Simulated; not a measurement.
The protactinium ion Pa⁺ in the configuration [Rn] 5f2 7s2 (high spin). Computed with the in-house radial solver: scalar-relativistic Kohn-Sham, Slater X-alpha with alpha = 0.857, spin-polarised, spherical densities, finite nucleus.

```
Z 91
configuration [Rn] 5f2 7s2
relativity scalar-relativistic
functional xalpha 0.857
spin polarised
nucleus finite rms 5.6995 fm
c 137.035999084
```

Wanted: the radial spin density.

The curve integrates to 2 unpaired electrons, held by 5f (+2). Its largest value, 1.62 electrons/bohr, lies near r = 1.1 bohr. Regions of the opposite sign hold 0.016 electrons in all, from the polarisation of filled shells.

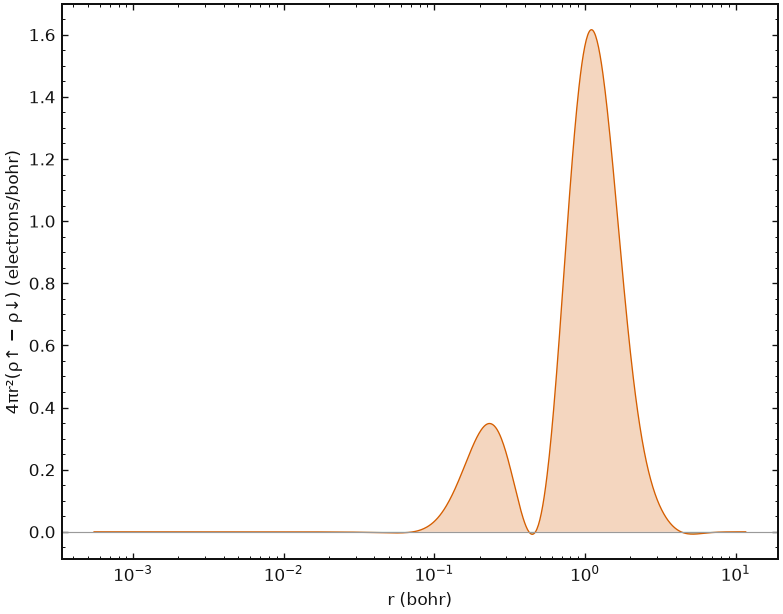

Cost: the run behind this took 0.28 s on one thread (processor not recorded).
